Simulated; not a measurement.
## Molecular dynamics of Hf₃H₁₂O₁₂ (part 2 of 2)

Hf₃H₁₂O₁₂; UKS BLYP/def2-SVP. The geometry comes from this level: PBE-D4/def2-SVP.

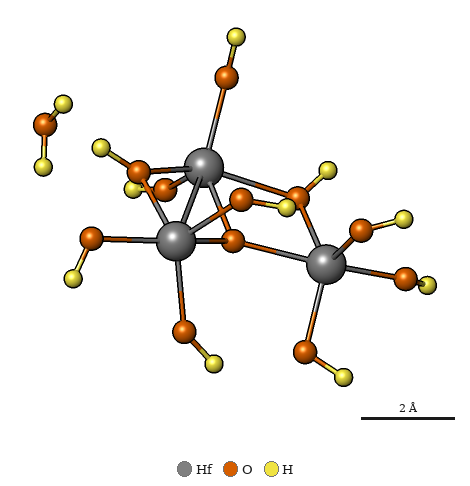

The geometry at step 10 of the log (ball-and-stick view, seen at a tilt).

### Trajectory as extended XYZ, continued
```
27
Properties=species:S:1:pos:R:3:forces:R:3 step=5 time_fs=10.0 energy=-28678.90297 temperature=312.0
Hf   -0.3873    0.7645   -1.5661   -0.5728  -0.2303  -1.3206
Hf    2.2911    0.0738    1.0566   -1.0032  -1.5087   0.5158
Hf   -1.1075   -0.6624    1.4081    0.6454  -1.0583   0.1960
O    -3.9414   -0.2853   -2.1204   -0.6540  -0.2260   0.1911
O    -1.5584   -2.6138    1.5623    0.0344   0.2681  -0.4888
O     0.6753   -0.7113   -2.3490   -0.0685   0.2001  -0.1230
O     0.3919    0.3897    0.3382   -1.2611  -0.5805   0.6784
O    -2.0263    0.3236    2.7980   -0.3460   0.2444   0.0815
O    -1.8588    1.3025   -2.9523    0.0712  -0.2455   0.3932
O    -1.9913   -0.1425   -0.4394   -0.7231  -0.4917   0.7732
O     2.9188   -1.0227   -0.4486    0.6197  -0.7640  -0.7246
O     0.8220   -0.8657    2.4369    0.0574  -0.3501   0.0057
O     0.5966    2.4132   -1.3999    1.7720   1.6552   0.7898
O     2.6786    1.9167    0.6853   -0.7702   1.7108  -0.7046
O     3.6991   -0.2235    2.3531    1.3609  -0.4478   2.4398
H    -3.7345   -0.9420   -2.8063    0.0063  -0.4871  -0.0796
H    -3.5055    0.4980   -2.5238    0.5818   0.6644  -0.0919
H    -1.6579   -3.5305    1.2154    0.1112   0.7438   0.2694
H     1.5527   -0.8429   -1.9235    0.2263  -0.2715  -0.0570
H    -2.7889    0.5493    3.3506    0.0362   0.0098   0.0252
H    -1.9232    2.1900   -3.3381   -0.0049   0.2041  -0.1305
H    -2.9217   -0.3451   -0.8425    0.7749   0.2701  -0.2545
H     3.7527   -1.5387   -0.4939   -0.3372   0.2090  -0.1086
H     1.1065   -1.5448    3.0837   -0.2306   0.2170  -0.0676
H     1.3478    2.7241   -0.7747   -1.3061  -0.7130  -1.0484
H     3.5485    2.2442    0.8562    1.4453   0.8150   0.2434
H     4.0733   -0.3293    3.2767   -0.4654   0.1629  -1.4027
27
Properties=species:S:1:pos:R:3:forces:R:3 step=6 time_fs=12.0 energy=-28678.77568 temperature=276.7
Hf   -0.3886    0.7640   -1.5627   -0.3037   0.0317  -1.5207
Hf    2.2933    0.0738    1.0566   -0.9383  -1.5868   0.6014
Hf   -1.1096   -0.6593    1.4029    0.6860  -1.1426   0.3892
O    -3.9460   -0.2968   -2.1304   -1.2987  -2.1425   0.4648
O    -1.5529   -2.6159    1.5737    0.0720   0.4708  -0.4862
O     0.6789   -0.7191   -2.3372    0.4182   0.1831   0.1619
O     0.3864    0.3957    0.3386   -1.1776  -0.6348   0.7727
O    -2.0230    0.3180    2.8009   -0.4200   0.2750   0.0982
O    -1.8511    1.3143   -2.9641    0.2430  -0.5144   0.5768
O    -1.9971   -0.1402   -0.4445    0.9519  -0.1160   1.4255
O     2.9353   -1.0296   -0.4413    0.5268  -0.7303  -0.6749
O     0.8200   -0.8530    2.4457   -0.0705  -0.2025  -0.2486
O     0.5884    2.4251   -1.3788    1.6146   1.5467   0.6532
O     2.6856    1.9141    0.6897    1.6797   2.6503  -0.2217
O     3.7060   -0.2287    2.3572    0.7358  -0.2717   1.1490
H    -3.7007   -0.9102   -2.8510   -0.2178  -0.7524   0.1857
H    -3.5256    0.4404   -2.5296    1.4017   2.9175  -0.7483
H    -1.6527   -3.5307    1.2293    0.0990   0.6254   0.2237
H     1.5746   -0.8647   -1.9196   -0.3679  -0.1399  -0.2874
H    -2.7806    0.5610    3.3562    0.1110  -0.0173  -0.0285
H    -1.8884    2.2160   -3.3098   -0.0553   0.3762  -0.2047
H    -2.8658   -0.3307   -0.8539   -0.9512  -0.1534  -0.8225
H     3.7495   -1.5765   -0.4561   -0.2900   0.2055  -0.1251
H     1.0915   -1.5656    3.0527   -0.1301   0.0504   0.1351
H     1.3395    2.7768   -0.7781   -1.3325  -0.8410  -1.0013
H     3.6170    2.2252    0.8753   -1.0042  -0.0973  -0.2369
H     4.0572   -0.3093    3.2613    0.0182   0.0101  -0.2302
27
Properties=species:S:1:pos:R:3:forces:R:3 step=7 time_fs=14.0 energy=-28678.84293 temperature=311.6
Hf   -0.3900    0.7635   -1.5597    0.0707   0.1960  -1.4402
Hf    2.2946    0.0729    1.0568   -0.6628  -1.4435   0.5980
Hf   -1.1122   -0.6567    1.3982    0.6378  -1.2068   0.5519
O    -3.9523   -0.3159   -2.1401    0.6047   0.5390  -1.4690
O    -1.5468   -2.6180    1.5858    0.2468   1.8292  -0.0599
O     0.6843   -0.7262   -2.3253    0.2454   0.2977   0.1405
O     0.3804    0.4008    0.3423   -1.0746  -0.6220   0.7228
O    -2.0206    0.3120    2.8052    0.1984   0.0567  -0.3988
O    -1.8425    1.3266   -2.9753    0.1484   0.0827   0.3900
O    -2.0016   -0.1384   -0.4472    1.2660  -0.0050   1.4531
O     2.9540   -1.0387   -0.4383   -0.0492  -0.3006  -0.5226
O     0.8185   -0.8406    2.4539   -0.2282   0.1280  -0.6099
O     0.5821    2.4408   -1.3577   -0.4713   0.3347  -0.9220
O     2.6963    1.9203    0.6945    2.0565   2.4128  -0.0692
O     3.7148   -0.2346    2.3647   -0.1439  -0.1044  -0.7796
H    -3.6716   -0.9067   -2.8846   -0.3691  -0.4283   0.5848
H    -3.4967    0.4897   -2.5699   -0.2016  -0.0270   0.7677
H    -1.6461   -3.5091    1.2559   -0.0474  -0.6688  -0.2466
H     1.5850   -0.8903   -1.9316   -0.3267  -0.1021  -0.2087
H    -2.7633    0.5692    3.3481   -0.5023   0.1978   0.4290
H    -1.8573    2.2570   -3.2862   -0.0650  -0.2657   0.0135
H    -2.8442   -0.3239   -0.8990   -1.3132  -0.2704  -0.9191
H     3.7387   -1.6072   -0.4279    0.1909  -0.1139  -0.1255
H     1.0785   -1.5769    3.0212    0.0222  -0.3053   0.4524
H     1.2893    2.8002   -0.8126    0.5329   0.0870   0.4807
H     3.6510    2.1993    0.8792   -1.4370  -0.1818  -0.3116
H     4.0429   -0.2909    3.2434    0.6717  -0.1161   1.4985
27
Properties=species:S:1:pos:R:3:forces:R:3 step=8 time_fs=16.0 energy=-28678.83609 temperature=312.2
Hf   -0.3915    0.7631   -1.5568    0.3771   0.3506  -1.2547
Hf    2.2955    0.0720    1.0577   -0.4521  -1.2995   0.4876
Hf   -1.1152   -0.6546    1.3938    0.5250  -1.2208   0.6529
O    -3.9569   -0.3355   -2.1544    1.3361   1.8006  -1.7765
O    -1.5416   -2.6169    1.5996    0.2237   1.5725  -0.1783
O     0.6903   -0.7322   -2.3118   -0.7896   0.5671  -0.2472
O     0.3713    0.4058    0.3494   -0.8320  -0.5706   0.6511
O    -2.0182    0.3048    2.8111    0.0133   0.1255  -0.2766
O    -1.8329    1.3386   -2.9854    0.0378   0.1279   0.4112
O    -2.0034   -0.1364   -0.4492   -0.2986  -0.3031   0.3748
O     2.9726   -1.0498   -0.4385   -0.4537   0.0808  -0.3012
O     0.8161   -0.8310    2.4624   -0.0586  -0.2581  -0.3931
O     0.5739    2.4582   -1.3410   -1.5258  -0.4193  -1.6432
O     2.7143    1.9315    0.7004   -0.0509   1.3555  -0.3636
O     3.7238   -0.2410    2.3700    0.3989  -0.1669   0.9226
H    -3.6499   -0.9208   -2.8924   -0.3204  -0.3386   0.5191
H    -3.4828    0.5264   -2.5903   -0.7511  -1.2866   1.1704
H    -1.6406   -3.5148    1.2754   -0.0195  -0.4386  -0.1598
H     1.5753   -0.9124   -1.9517    0.6079  -0.2628   0.2036
H    -2.7625    0.5858    3.3474   -0.3175   0.1408   0.2877
H    -1.8273    2.2827   -3.2619   -0.1030  -0.3597   0.0120
H    -2.8661   -0.3232   -0.9791    0.1603   0.0069   0.0306
H     3.7377   -1.6336   -0.4137    0.4580  -0.3076  -0.0922
H     1.0771   -1.5972    3.0070   -0.1057   0.0876   0.1704
H     1.2670    2.8257   -0.8208    1.3944   0.5523   1.1316
H     3.6375    2.1516    0.8663    0.6167   0.4645   0.0726
H     4.0537   -0.2753    3.2896   -0.0705  -0.0005  -0.4115
27
Properties=species:S:1:pos:R:3:forces:R:3 step=9 time_fs=18.0 energy=-28678.81248 temperature=304.4
Hf   -0.3924    0.7629   -1.5541    0.5672   0.5466  -1.1976
Hf    2.2967    0.0714    1.0593   -0.2802  -1.2284   0.4355
Hf   -1.1184   -0.6524    1.3894    0.4099  -1.1977   0.7604
O    -3.9592   -0.3508   -2.1715    1.1058   1.6601  -0.9466
O    -1.5389   -2.6128    1.6122    0.0674   0.2018  -0.6522
O     0.6961   -0.7353   -2.2969   -0.5269   0.5103  -0.1396
O     0.3582    0.4106    0.3591   -0.4605  -0.5187   0.6386
O    -2.0145    0.2977    2.8185   -0.8802   0.5042   0.3572
O    -1.8236    1.3498   -2.9941    0.0609  -0.4256   0.6357
O    -2.0045   -0.1359   -0.4521   -1.1147  -0.4601  -0.3735
O     2.9916   -1.0601   -0.4398   -0.1656  -0.0803  -0.0893
O     0.8153   -0.8241    2.4709    0.0946  -0.5855  -0.2456
O     0.5628    2.4737   -1.3307    0.7123   0.6828   0.0348
O     2.7314    1.9436    0.7068   -1.3001   0.7703  -0.4948
O     3.7350   -0.2483    2.3787    0.4710  -0.0886   1.5112
H    -3.6395   -0.9527   -2.8769   -0.1486  -0.4238   0.1300
H    -3.4995    0.5086   -2.5690   -0.5733  -0.9815   0.6900
H    -1.6406   -3.5377    1.2804    0.1300   0.8502   0.2933
H     1.5895   -0.9399   -1.9528    0.2915  -0.1618   0.1068
H    -2.7770    0.6089    3.3544    0.5790  -0.2249  -0.3618
H    -1.7982    2.2908   -3.2400   -0.1252   0.1388  -0.1476
H    -2.8753   -0.3246   -1.0539    0.8328   0.1037   0.7508
H     3.7531   -1.6662   -0.4084    0.0161   0.0473  -0.0705
H     1.0736   -1.6113    3.0036   -0.2045   0.4345  -0.0549
H     1.3113    2.8735   -0.7892   -0.9653  -0.7775  -0.5789
H     3.6455    2.1153    0.8613    1.7936   0.7113   0.2607
H     4.0611   -0.2538    3.3221   -0.3869  -0.0076  -1.2521
27
Properties=species:S:1:pos:R:3:forces:R:3 step=10 time_fs=20.0 energy=-28678.80799 temperature=276.3
Hf   -0.3928    0.7623   -1.5514    0.7203   0.8186  -1.3115
Hf    2.2982    0.0709    1.0612    0.0439  -1.0856   0.4505
Hf   -1.1216   -0.6499    1.3849    0.3964  -1.2030   0.9656
O    -3.9594   -0.3609   -2.1882   -0.0125  -0.8004   0.2144
O    -1.5368   -2.6091    1.6221    0.0637   0.2664  -0.6504
O     0.7020   -0.7365   -2.2819    0.5873   0.1942   0.2593
O     0.3473    0.4143    0.3690   -0.1831  -0.4713   0.6176
O    -2.0085    0.2916    2.8271   -0.6473   0.4152   0.1421
O    -1.8141    1.3587   -3.0004    0.2133  -0.7470   0.8118
O    -2.0063   -0.1367   -0.4544   -1.1898  -0.4775  -0.5927
O     3.0123   -1.0708   -0.4408   -0.4688   0.2055   0.0793
O     0.8177   -0.8209    2.4777   -0.1080   0.0274  -0.7427
O     0.5529    2.4895   -1.3211    1.1496   0.7593   0.3434
O     2.7424    1.9569    0.7129    1.2614   0.9233  -0.0009
O     3.7479   -0.2542    2.3923   -0.4239  -0.0198  -0.5328
H    -3.6400   -1.0064   -2.8585   -0.1485  -0.0154   0.1443
H    -3.5417    0.4527   -2.5202    0.4790   1.0858  -0.5960
H    -1.6428   -3.5310    1.2911    0.1284   0.7352   0.2617
H     1.6225   -0.9743   -1.9432   -0.8654   0.1889  -0.2665
H    -2.7686    0.6251    3.3406    0.3413  -0.1337  -0.1772
H    -1.7700    2.2971   -3.2311   -0.1189   0.4162  -0.2185
H    -2.8538   -0.3255   -1.0912    0.7924   0.0638   1.0390
H     3.7591   -1.6880   -0.3964    0.1734  -0.0726  -0.0457
H     1.0624   -1.6000    2.9995    0.0097  -0.1670   0.3651
H     1.3285    2.8939   -0.7855   -1.4991  -1.0607  -0.8974
H     3.7171    2.1090    0.8719   -0.9123   0.1700  -0.1829
H     4.0535   -0.2435    3.3009    0.2172  -0.0159   0.5212
27
Properties=species:S:1:pos:R:3:forces:R:3 step=11 time_fs=22.0 energy=-28678.71778 temperature=264.8
Hf   -0.3930    0.7615   -1.5490    0.8549   1.1534  -1.3617
Hf    2.2999    0.0701    1.0632    0.4898  -0.8449   0.4830
Hf   -1.1246   -0.6478    1.3806    0.4248  -1.3119   1.2768
O    -3.9589   -0.3705   -2.2017   -0.6877  -2.2228   0.7687
O    -1.5337   -2.6082    1.6301    0.2865   2.2361  -0.0406
O     0.7074   -0.7337   -2.2664    0.6031   0.1097   0.2342
O     0.3395    0.4153    0.3791   -0.0486  -0.3927   0.4957
O    -2.0020    0.2866    2.8344    0.2439  -0.0139  -0.5120
O    -1.8035    1.3643   -3.0029    0.3230  -0.6262   0.8400
O    -2.0109   -0.1380   -0.4554   -0.3378  -0.2933  -0.0924
O     3.0319   -1.0828   -0.4411   -0.7916   0.5138   0.2475
O     0.8199   -0.8195    2.4831   -0.1475   0.0754  -0.8452
O     0.5450    2.5089   -1.3114   -0.9475  -0.5717  -1.0198
O     2.7546    1.9730    0.7194    1.8865   0.5805   0.1690
O     3.7613   -0.2579    2.4041   -1.2117  -0.0013  -2.3556
H    -3.6464   -1.0600   -2.8372   -0.1319   0.5120   0.1558
H    -3.5644    0.4385   -2.4940    1.0520   1.9168  -1.2469
H    -1.6343   -3.4969    1.3229   -0.0920  -1.2102  -0.3946
H     1.6235   -1.0075   -1.9421   -0.8838   0.2729  -0.2448
H    -2.7458    0.6413    3.3149   -0.5591   0.2939   0.4358
H    -1.7415    2.3026   -3.2420   -0.1221   0.2804  -0.1772
H    -2.8006   -0.3313   -1.0851   -0.1095  -0.0944   0.5492
H     3.7595   -1.7138   -0.3729    0.3515  -0.2211  -0.0145
H     1.0522   -1.5960    3.0130    0.0353  -0.1902   0.3797
H     1.2870    2.8702   -0.8145    0.4935   0.0307   0.4614
H     3.7529    2.1217    0.8716   -1.7060   0.0076  -0.2839
H     4.0558   -0.2449    3.2872    0.7323   0.0113   2.0924
27
Properties=species:S:1:pos:R:3:forces:R:3 step=12 time_fs=24.0 energy=-28678.72770 temperature=261.2
Hf   -0.3924    0.7615   -1.5469    0.9057   1.4523  -1.2504
Hf    2.3010    0.0693    1.0650    0.8414  -0.6223   0.4714
Hf   -1.1274   -0.6456    1.3769    0.4187  -1.3983   1.5622
O    -3.9580   -0.3841   -2.2115    0.1817   0.9492   0.4431
O    -1.5313   -2.6029    1.6391    0.1686   1.3716  -0.3526
O     0.7130   -0.7271   -2.2494   -0.6555   0.4434  -0.2425
O     0.3312    0.4157    0.3887    0.0844  -0.2843   0.3127
O    -1.9951    0.2838    2.8396   -0.1632   0.1831  -0.2639
O    -1.7921    1.3699   -3.0038    0.2999  -0.2681   0.7292
O    -2.0176   -0.1392   -0.4545    1.2713   0.1479   1.0611
O     3.0484   -1.0941   -0.4411   -0.4007   0.1819   0.4838
O     0.8200   -0.8162    2.4871    0.0749  -0.7007  -0.3381
O     0.5345    2.5297   -1.3049   -2.4438  -1.4518  -1.9390
O     2.7715    1.9891    0.7257    0.0126  -0.1299  -0.0442
O     3.7718   -0.2629    2.4087   -0.2938   0.0559   0.6004
H    -3.6572   -1.0855   -2.8158    0.1711   0.2194  -0.4062
H    -3.5397    0.4918   -2.5125   -0.1018  -1.0314  -0.3801
H    -1.6199   -3.5144    1.3474    0.0086  -0.3878  -0.1071
H     1.5857   -1.0393   -1.9471    0.4201  -0.1110   0.1782
H    -2.7436    0.6687    3.3080   -0.1666   0.1108   0.1766
H    -1.7230    2.3083   -3.2710   -0.1392  -0.0878  -0.0543
H    -2.7522   -0.3474   -1.0549   -1.7195  -0.4484  -0.7159
H     3.7693   -1.7516   -0.3457   -0.1773   0.2633  -0.0477
H     1.0436   -1.6052    3.0416   -0.1747   0.6174  -0.2056
H     1.2655    2.8543   -0.8247    1.9110   0.6779   1.3847
H     3.7255    2.1470    0.8643    0.0204   0.2628  -0.0157
H     4.0818   -0.2478    3.3521   -0.3545  -0.0151  -1.0399
27
Properties=species:S:1:pos:R:3:forces:R:3 step=13 time_fs=26.0 energy=-28678.59218 temperature=242.8
Hf   -0.3911    0.7623   -1.5449    0.8042   1.7114  -1.1030
Hf    2.3015    0.0686    1.0672    1.0606  -0.4521   0.4580
Hf   -1.1304   -0.6432    1.3734    0.3685  -1.3443   1.7648
O    -3.9560   -0.3958   -2.2205    0.3657   2.2210   0.6113
O    -1.5295   -2.5935    1.6464   -0.0231  -0.7651  -0.9227
O     0.7175   -0.7182   -2.2333   -1.2263   0.5936  -0.5257
O     0.3236    0.4161    0.3957    0.3188  -0.2026   0.2270
O    -1.9894    0.2835    2.8456   -0.5487   0.3874  -0.0329
O    -1.7802    1.3761   -3.0029    0.2156  -0.1395   0.5965
O    -2.0206   -0.1401   -0.4499    0.7246   0.0117   0.5632
O     3.0628   -1.1040   -0.4398   -0.3965   0.1677   0.6654
O     0.8195   -0.8119    2.4907    0.1005  -0.6035  -0.4200
O     0.5201    2.5489   -1.3027    0.5021  -0.2880   0.0259
O     2.7886    2.0032    0.7315   -2.6940  -0.9506  -0.4000
O     3.7815   -0.2676    2.4143   -0.1925   0.0964   1.2017
H    -3.6625   -1.0910   -2.8135    0.3891  -0.3238  -0.8599
H    -3.5216    0.4994   -2.5411   -0.4233  -1.7791  -0.0306
H    -1.5993   -3.5573    1.3651    0.1666   1.6131   0.4680
H     1.5592   -1.0758   -1.9445    1.0919  -0.3772   0.3806
H    -2.7384    0.6990    3.3076    0.2188  -0.0984  -0.0734
H    -1.7154    2.3065   -3.3096   -0.1341  -0.2619   0.0397
H    -2.7723   -0.3816   -1.0424   -1.1836  -0.2204  -0.4057
H     3.7701   -1.7773   -0.3160   -0.2866   0.3883  -0.0660
H     1.0303   -1.5892    3.0622   -0.1267   0.5373  -0.1740
H     1.3205    2.8700   -0.7775   -1.0590  -0.6599  -0.5549
H     3.6910    2.1835    0.8619    2.5830   0.7607   0.3580
H     4.0937   -0.2501    3.3782   -0.6158  -0.0225  -1.7912
27
Properties=species:S:1:pos:R:3:forces:R:3 step=14 time_fs=28.0 energy=-28678.73769 temperature=228.9
Hf   -0.3891    0.7634   -1.5439    0.6014   1.9294  -0.9657
Hf    2.3016    0.0678    1.0701    1.3005  -0.2515   0.5181
Hf   -1.1334   -0.6403    1.3692    0.2999  -1.2330   1.9887
O    -3.9530   -0.4015   -2.2284    0.2771   0.2993   0.2569
O    -1.5274   -2.5850    1.6493    0.0241  -0.3373  -0.7365
O     0.7195   -0.7083   -2.2208    0.4334  -0.2940  -0.0965
O     0.3173    0.4160    0.4037    0.5521  -0.1034   0.1217
O    -1.9865    0.2830    2.8527   -0.3013   0.2230  -0.2248
O    -1.7692    1.3820   -3.0008    0.1903  -0.3087   0.5543
O    -2.0200   -0.1421   -0.4442   -0.8242  -0.4881  -0.5736
O     3.0739   -1.1113   -0.4370   -0.7515   0.4594   0.6724
O     0.8214   -0.8060    2.4938   -0.1041   0.2744  -1.1134
O     0.5080    2.5672   -1.2996    1.1629  -0.2155   0.5207
O     2.7981    2.0132    0.7366    0.1257  -0.4687   0.0216
O     3.7911   -0.2704    2.4237   -1.1877   0.0726  -1.4481
H    -3.6509   -1.1073   -2.8374    0.0119   0.2518  -0.1461
H    -3.5314    0.4439   -2.5691    0.0765  -0.4530  -0.2497
H    -1.5751   -3.5423    1.3957    0.0982   1.0384   0.2829
H     1.5776   -1.1233   -1.9294   -0.4405   0.3833  -0.1120
H    -2.7179    0.7265    3.3039   -0.0110   0.0354   0.0653
H    -1.7156    2.2979   -3.3409   -0.1037  -0.1481   0.0338
H    -2.8337   -0.4180   -1.0383    0.3461   0.3792   0.4913
H     3.7601   -1.7905   -0.2926    0.0014   0.1236  -0.0215
H     1.0132   -1.5513    3.0733    0.1353  -0.3561   0.5083
H     1.3325    2.8610   -0.7473   -1.7058  -0.8440  -1.0153
H     3.7469    2.2429    0.8697   -0.4176   0.0158  -0.0607
H     4.0853   -0.2524    3.3323    0.2104   0.0158   0.7282
27
Properties=species:S:1:pos:R:3:forces:R:3 step=15 time_fs=30.0 energy=-28678.61483 temperature=217.9
Hf   -0.3867    0.7651   -1.5435    0.3740   2.0743  -0.8399
Hf    2.3018    0.0667    1.0731    1.5439  -0.0298   0.5367
Hf   -1.1359   -0.6377    1.3650    0.2616  -1.1518   2.2314
O    -3.9494   -0.4059   -2.2338   -0.0551  -1.7621   0.0883
O    -1.5261   -2.5765    1.6492    0.1114   2.0646  -0.1410
O     0.7221   -0.6991   -2.2088    1.1358  -0.7963   0.0234
O     0.3122    0.4158    0.4147    0.6899   0.0347  -0.1033
O    -1.9839    0.2800    2.8578   -0.0904   0.0604  -0.3878
O    -1.7579    1.3868   -2.9973    0.1884  -0.6346   0.5952
O    -2.0194   -0.1425   -0.4405   -1.4060  -0.6664  -0.9079
O     3.0812   -1.1174   -0.4345   -0.9253   0.5943   0.6820
O     0.8258   -0.7962    2.4939   -0.1160   0.1936  -1.0641
O     0.4960    2.5835   -1.2954   -0.4570  -0.9537  -0.5206
O     2.8051    2.0213    0.7405    1.5434  -0.1774   0.2335
O     3.7968   -0.2722    2.4292   -1.6818   0.0444  -2.7840
H    -3.6351   -1.1156   -2.8625   -0.3489   0.5618   0.5042
H    -3.5394    0.3811   -2.6103    0.7330   1.2650  -0.6147
H    -1.5484   -3.4925    1.4361   -0.0030  -1.5136  -0.3180
H     1.5818   -1.1576   -1.9228   -1.0243   0.7752  -0.2882
H    -2.6922    0.7553    3.3013   -0.2228   0.1859   0.1995
H    -1.7325    2.2879   -3.3597   -0.0658   0.1392  -0.0571
H    -2.8706   -0.4363   -1.0159    0.9392   0.6470   0.6239
H     3.7567   -1.7984   -0.2715    0.1282   0.0000   0.0026
H     1.0042   -1.5225    3.1020    0.1442  -0.3162   0.4890
H     1.2796    2.8169   -0.7536   -0.0335  -0.1371   0.0696
H     3.7852    2.2991    0.8695   -1.9827  -0.5385  -0.2522
H     4.0821   -0.2561    3.3174    0.6197   0.0373   1.9996
```

### Results in brief

| quantity | value |
| --- | --- |
| outcome | finished |
| mean temperature over the second half | 264 K |
| trajectory | 15 steps, 30 fs |
| ensemble | nvt_langevin |
| temperature in the input | 500 K |
| time step | 2 fs |
| potential energy (last step) | −28678.6155 eV |
| SCF solution under orbital rotations (last step) | stable |
| largest force (length of the vector) (last step) | 3.253 eV/Å |
| dipole moment (last step) | 4.09 D |
| wall time | 72 s (CPU time 90 s) |
| peak memory | 1.1 GiB |

So short a trajectory is not equilibrated. The logged temperature at the start can lie below the typed one, since it is counted over all degrees of freedom. The mean temperature stays far from the 500 K of the thermostat over the second half: the run isn't equilibrated.

Hardware used: one NVIDIA H100 GPU, with 2 threads of AMD EPYC 7R13. The host and GPU were shared with other jobs. The program was a development build.
